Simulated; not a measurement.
## Electronic structure of CH3AlFGe (charge −1) in real space

```xyz
7

C     0.4252   -1.3719    0.7612
Al    1.2567   -0.2706   -0.6449
F    -0.2891   -0.4282   -1.6263
Ge   -1.1775   -1.6540   -0.0307
H     0.7368   -1.7522    1.7428
H     1.5082    1.3188   -0.3805
H     2.4704   -0.8895   -1.5411
```

Geometry: r2SCAN-D4/def2-SVPD.

Level of theory: isolated molecule in a Gaussian basis; Kohn-Sham density functional theory, functional PBE0.

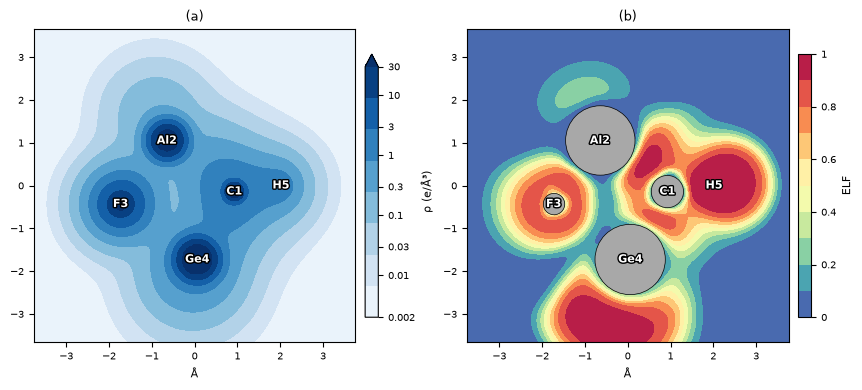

Figure 1. (a) electron density; (b) electron localisation function on the plane of atoms Ge4, C1 and H5. Grey discs cover the atomic cores in the ELF map.

Question: What do the fields say about this system?

Answer: The section cuts through C, Al, F, Ge and H sites. C–Ge (1.81 Å): ρ is about 1 e/Å³ halfway; the ELF peaks at about 0.85 in the valence shell of C, 0.6 Å from its nucleus, and is about 0.50 at the midpoint. Al–F (1.84 Å): the density is about 0.56 e/Å³ at the midpoint; the ELF peaks at about 0.85 in the valence shell of F, 0.5 Å from its nucleus, and is about 0.40 at the midpoint. C–Al (1.97 Å): ρ at the midpoint is about 0.64 e/Å³; the ELF peaks at about 0.95 between the atoms: a shared but strongly polarised pair. C–H (1.10 Å): ρ is about 1.9 e/Å³ halfway; the ELF climbs to about 1 towards the hydrogen, as it does in any bond to H: a covalent bond by its length. The ELF also peaks beside F3, away from the bonds: lone-pair regions.

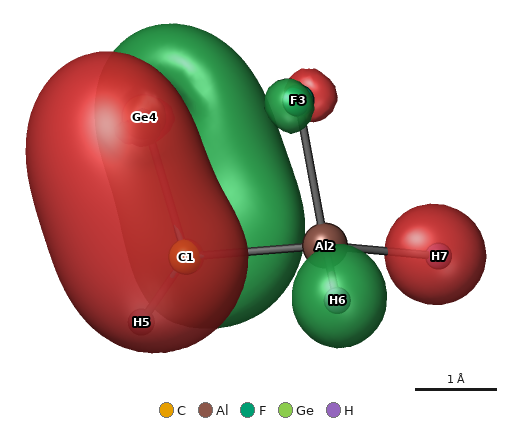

Figure 2. The HOMO at ±0.1 Å⁻³ᐟ² (green and red are the two phases), seen at a tilt.

Question: What is the character of this orbital?

Answer: It lies mainly on C1 (about 40 %) and Ge4 (about 40 %); π-bonding across C1–Ge4. Its energy is −1.46 eV.

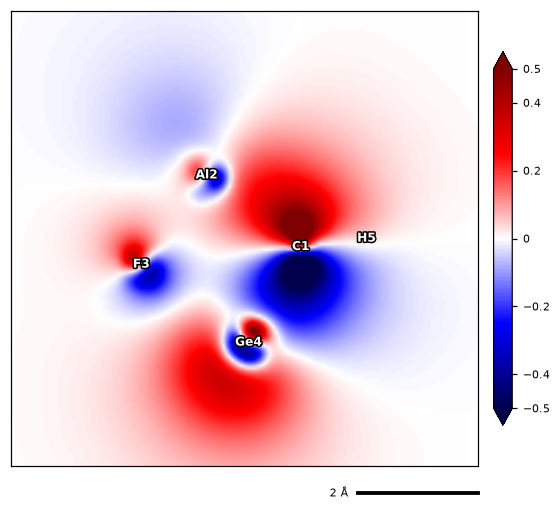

Figure 3. The HOMO−1 on the plane of atoms Al2, C1 and Ge4 (values in Å⁻³ᐟ²; the overall sign is arbitrary).

Question: What is the character of this orbital?

Answer: By Hirshfeld shares it lies mainly on Ge4 (about 45 %), C1 (about 35 %) and Al2 (about 10 %). Its energy is −1.80 eV.

The run behind this (7 atoms in its input) needed 7.8 s of wall time on 2 threads of AMD EPYC 7R43 (Zen 3). The command was `dft run input.yaml --threads 2 --pin off --max-ram 4350MiB --events-out events.jsonl --progress --plain --runs-dir runs`. The host was shared, so the time is rough. The program was a development build.
